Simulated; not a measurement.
# Single-point calculation of ZnSe3

The run: single-point calculation of ZnSe3 (Cmmm, 4 atoms in the cell). Method and program: DFT, PBE, plane waves, PAW, no spin polarisation.

The structure was made by a generator, so it may or may not be a known phase. Some settings of this run were made unusual or wrong on purpose.

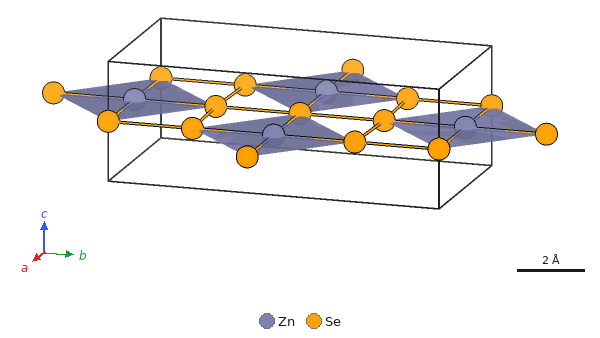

*The structure (polyhedral view of the cell 2 times as large as that of the calculation, set on its symmetry axes, seen slightly off an axis; polyhedra are completed across the faces of the cell).*

**Input file**
```yaml
crystal:
  lattice:
    - [2.5964658853, -5.2009062462, 0.0]
    - [2.5964658853, 5.2009062462, 0.0]
    - [0.0, 0.0, 3.7169589305]
  atoms:
    - { symbol: Zn, position: [0.5, 0.5, 0.5] }
    - { symbol: Se, position: [0.2545755898, 0.7454244102, 0.5] }
    - { symbol: Se, position: [0.7454244102, 0.2545755898, 0.5] }
    - { symbol: Se, position: [0.0, 0.0, 0.5] }
basis:
  ecutwfc: 420
kpoints:
  mp_grid: { grid: [10, 10, 12] }
hamiltonian:
  xc: pbe
scf:
  occupations: { method: methfessel_paxton, width: 2.0 }
  max_iter: 60
output:
  forces: true
  eigenvalues: true
  stress: true
```

Run on 1 thread of Intel Xeon (Sapphire Rapids), 32 GiB of memory available, shared host.

Run as:
```bash
dft run input.yaml --threads 1 --pin off --max-ram 2560MiB --backend cpu --events-out ev --progress --plain --runs-dir out
```

**Output**
```
band count auto-derived: 48 (N_el = 60.0; filled up to band 30; 36 by the electrons, moments and atoms)
Engine: dft, x86_64-unknown-linux-gnu
Pseudopotentials: kind: paw
Pseudopotential: Zn, paw, valence charge 12, recommended cutoff 420 eV (normal), Zn.paw
Pseudopotential: Se, paw, valence charge 16, recommended cutoff 420 eV (normal), Se.paw
Functional definition: PBE
  parameter kappa = 0.804
  parameter beta = 0.06672455060314922
  exchange = pbe_x(kappa = kappa, mu = beta*pi^2/3)
  correlation = pbe_c(beta = beta)
Crystal: 4 atoms, lattice volume = 100.387 Å³
Basis set: ecut = 420 eV, 1989 PW (Γ), exchange–correlation on 80×80×50 points (8 copies of the dense FFT grid, shifted against one another)
Bands: 48, of which v1, the nominal top of the filled ones, is band 30 counted from 1 (29 counted from 0)
Symmetry: 8 space group operations
Space group: Cmmm (ITA 65), of the structure as read, at distance tolerance 4.6e-5 Å
k-points: 217 of 1200
Non-local potential: Zn, projectors of the file, l = 0: 2, l = 1: 2, l = 2: 3, l = 3: 1
Non-local potential: Se, projectors of the file, l = 0: 2, l = 1: 2, l = 2: 3, l = 3: 1
PAW form: soft (Blöchl's): semilocal exchange-correlation on the pseudo side does not see the compensation charge
PAW one-centre angular grid: Zn, 590 points (default); XC on 64 Gauss nodes
PAW one-centre angular grid: Se, 590 points (default); XC on 64 Gauss nodes
Initial density: superposition of atomic densities (neutral atoms: chi_scale 0, normalization atom), corrected by the library's trained network
Initial wavefunctions: pseudopotential atomic-orbital guess
Functional: x = pbe(κ = 0.804, μ = 0.2195149727645171), c = pbe(β = 0.06672455060314922)
SCF iter   1: F=—  HF=-19725.970073 eV  |F-HF|=—  |Δ(HF+E_count)|=         —  Δρ=3.21e-3  dr2=2.43e-2  ethr=1.77e-3  ⟨swp⟩=8.3  Hψ=47880  notcnv=0
preconditioner: auto → LDOS  [metal: Δε(μ)=0.008 eV  Ē_g=15.198 eV  σ=2.000 eV  W_gap=0.00  n_scr=28 (ndim 8)  ℏωp=20.3 eV  f_vac=0.116  D(μ)=1.95/eV (n_scr^D=8)  β→1.0]
SCF iter   2: F=—  HF=-19725.969588 eV  |F-HF|=—  |Δ(HF+E_count)|=   4.85e-4  S|Δr|=    0.00e0  Δρ=1.23e-3  dr2=1.90e-3  ethr=4.05e-5  ⟨swp⟩=2.0  Hψ=14048  notcnv=0
SCF iter   3: F=—  HF=-19725.969492 eV  |F-HF|=—  |Δ(HF+E_count)|=   9.55e-5  S|Δr|=    0.00e0  Δρ=1.26e-3  dr2=9.79e-4  ethr=3.16e-6  ⟨swp⟩=2.2  Hψ=16905  notcnv=0
SCF iter   4: F=—  HF=-19725.969000 eV  |F-HF|=—  |Δ(HF+E_count)|=   4.92e-4  S|Δr|=    0.00e0  Δρ=1.82e-4  dr2=4.40e-5  ethr=1.63e-6  ⟨swp⟩=2.0  Hψ=12144  notcnv=0
SCF iter   5: F=—  HF=-19725.969025 eV  |F-HF|=—  |Δ(HF+E_count)|=   2.43e-5  S|Δr|=    0.00e0  Δρ=5.17e-5  dr2=2.45e-6  ethr=7.34e-8  ⟨swp⟩=2.0  Hψ=16589  notcnv=0
SCF iter   6: F=—  HF=-19725.969025 eV  |F-HF|=—  |Δ(HF+E_count)|=   3.65e-7  S|Δr|=    0.00e0  Δρ=1.06e-5  dr2=1.09e-7  ethr=4.09e-9  ⟨swp⟩=2.0  Hψ=13382  notcnv=0
SCF iter   7: F=-19725.969025 eV  HF=-19725.969025 eV  |F-HF|=2.39e-9  |Δ(HF+E_count)|=   1.02e-7  S|Δr|=    0.00e0  Δρ=2.68e-6  dr2=9.52e-9  ethr=1.67e-10  ⟨swp⟩=9.4  Hψ=45760  notcnv=0
SCF 1 converged in 7 iterations: F = -19725.969025 eV  dr2 = 9.52e-9
  greatest PAW one-centre occupation: 1.000 electrons in one spin orbital (limit 2), on the Se atom at site 2 (counted from 0), in its partial waves of l = 2
```

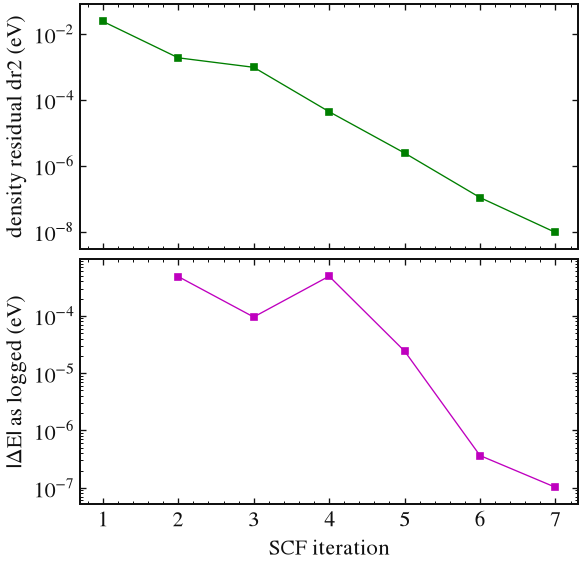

*Convergence of the self-consistent field: density residual dr2 and size of the energy change against the SCF iteration.*

The residual falls at every step.

```
SCF converged after 7 iterations
Stability not checked: this state was not tested for a lower state beside it, because cold or Methfessel-Paxton smearing, or corrected tetrahedra, fill the levels in a way that the test cannot read (fill_not_monotonic; see scf.lower_state_search)
Free energy (F): -19725.969025 eV
Harris-Foulkes:  -19725.969025 eV  (|F-HF|=2.39e-9)
Internal energy: -19726.017677 eV  (E = F + TS)
E sigma→0 (E₀):  -19725.981188 eV
Entropy (-TS):   0.048652 eV (12.163 meV/atom)
Fermi energy:    7.116244 eV
--- Per-component energies (eV) ---
  E_band       = -1203.197368
  E_kinetic    = 482.040474
  E_local      = -9557.203249  (includes V_loc(G=0)·N_el)
  E_nonlocal   = -1169.794013
  E_hartree    = 4564.540478
  E_xc         = -447.222319
  E_vxc        = -342.954319  (∫ρ·V_xc dr)
  E_paw        = -7563.846125  (= ΣΔE_a)
  E_vpaw       = 255.630382  (= ΣTr[D̂ρ^β])
  E_aug_tail   = -0.002134  (compensation charges beyond the density's cutoff)
  E_ewald      = -6034.530790
  E_smearing   = 0.048652  (= −TS)
  E_closure    = -0.000000  (closes the sum)
  Σ components = -19725.969025   (vs F -19725.969025, Δ=0.00e0)
--- Forces (eV/Å), atoms counted from 1 ---
  atom   1  Zn    -0.00000000     0.00000000     0.00000000
  atom   2  Se    -0.00000000    -0.25550433    -0.00000000
  atom   3  Se     0.00000000     0.25550433     0.00000000
  atom   4  Se    -0.00000000    -0.00000000     0.00000000
  max |Σ_I F_I| component: 1.58e-29 eV/Å
--- Stress (GPa, compression-positive) ---
        0.885657      -0.000000      -0.000000
       -0.000000       0.082133      -0.000000
       -0.000000      -0.000000       0.360114
  P = ⅓ Tr σ = 0.4426 GPa (4.426 kbar)
--- Band table (eV; the first three rows and the last of 217) ---
  k-point 0: bands = ["-41.0248", "-40.9976", "-40.9805", "-40.9688", "-40.9096", "-40.8966", "-40.8878", "-40.8792", "-40.8383", "-40.8358", "-40.8207", "-40.8129", "-40.8107", "-40.7027", "-40.6958", "-8.0450", "-5.2175", "-4.2045", "-0.1144", "-0.0591", "0.0592", "0.0751", "0.1674", "1.0181", "1.3520", "3.3290", "3.3434", "4.9830", "7.3321", "8.0555", "9.1031", "9.4407", "11.8707", "11.9452", "14.6481", "14.9625", "15.3571", "16.0404", "16.0884", "16.1198", "16.6106", "17.1550", "18.1517", "18.2139", "18.2208", "18.4065", "19.2246", "19.5164"]
  k-point 1: bands = ["-41.0248", "-40.9976", "-40.9805", "-40.9688", "-40.9096", "-40.8966", "-40.8878", "-40.8792", "-40.8383", "-40.8358", "-40.8206", "-40.8129", "-40.8108", "-40.7027", "-40.6957", "-8.0254", "-5.2002", "-4.1867", "-0.1111", "-0.0541", "0.0554", "0.0719", "0.1704", "1.0416", "1.3679", "3.3622", "3.3696", "4.7365", "7.1485", "7.8869", "9.1192", "9.4869", "11.9580", "12.2314", "14.2220", "14.8566", "14.9533", "15.5568", "16.0088", "16.4086", "16.6774", "17.2020", "17.4854", "18.2498", "18.9740", "19.1537", "19.6873", "20.2073"]
  k-point 2: bands = ["-41.0247", "-40.9976", "-40.9805", "-40.9688", "-40.9095", "-40.8967", "-40.8878", "-40.8793", "-40.8383", "-40.8358", "-40.8205", "-40.8128", "-40.8108", "-40.7027", "-40.6956", "-7.9712", "-5.1522", "-4.1375", "-0.1025", "-0.0407", "0.0452", "0.0632", "0.1791", "1.1066", "1.4123", "3.4356", "3.4427", "4.1842", "6.6936", "7.4641", "9.1636", "9.5811", "11.9936", "12.7180", "13.8568", "13.8574", "14.6112", "14.8611", "16.0658", "16.2374", "16.7941", "17.3523", "18.3467", "18.3640", "19.5601", "20.2825", "20.5598", "21.5535"]
  k-point 216: bands = ["-41.0233", "-40.9979", "-40.9802", "-40.9722", "-40.9070", "-40.8968", "-40.8877", "-40.8793", "-40.8375", "-40.8369", "-40.8215", "-40.8112", "-40.8109", "-40.7028", "-40.6952", "-7.2068", "-6.0904", "-3.7383", "-0.0237", "-0.0161", "0.0287", "0.0568", "0.1676", "1.0735", "3.1101", "3.6988", "3.8900", "3.9527", "4.6322", "5.8492", "7.7003", "8.6233", "10.3603", "11.5617", "12.2251", "12.7270", "15.3463", "15.8735", "16.5390", "16.5601", "17.6967", "18.3042", "18.5513", "19.6501", "21.9002", "22.4548", "22.7227", "23.6503"]
```

**Outcome**

- outcome: converged
- space group (tolerance 0.01 Å): Cmmm (65)
- electrons treated: 60
- free energy: −19725.9690 eV
- Fermi energy: 7.116 eV
- gap on the k-point mesh: none (metallic)
- pressure: 0.44 GPa
- largest force (length of the vector): 0.256 eV/Å
- wall time: 34 s
- peak memory: 0.95 GiB

**Diagnosis**

A setting was made wrong on purpose: a smearing of electronvolts (`scf.occupations`). So wide a smearing fills empty bands and washes out gaps and moments. The program still converged, but the numbers can't be taken as results for the intended system.
